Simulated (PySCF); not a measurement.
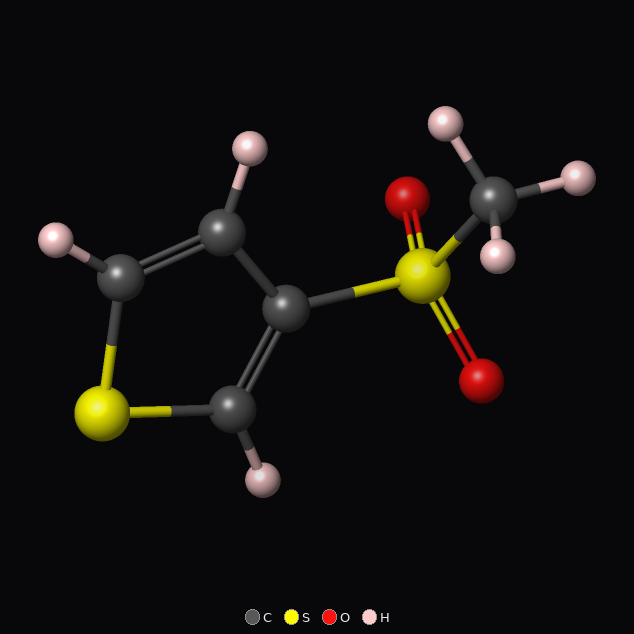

Ball-and-stick drawing of a structure. Double and triple bonds are drawn as two and three sticks.

Geometry: an image of a reaction path computed with GFN2-xTB, not a minimum.

Count the atoms of each element.

C5H6O2S2, 15 atoms: 5 carbon, 6 hydrogen, 2 oxygen and 2 sulfur.

What is its SMILES?

CS(=O)(=O)c1ccsc1

Describe its rings.

Independent rings (smallest set): 1 of 5 members, 1 of them aromatic.

Name some functional groups or characteristic bonds that it holds.

Among them: sulfone.

Count the bonded pairs by element.

6 C–H, 4 C–S, 3 C–C, 2 O–S.

Cost: the PBE0/pcSseg-1 NMR shielding run behind this (15 atoms in its input) took 56 s on one thread of Arm Neoverse N1, with a peak memory of 0.92 GiB. The host was shared with other jobs, which can slow a run.
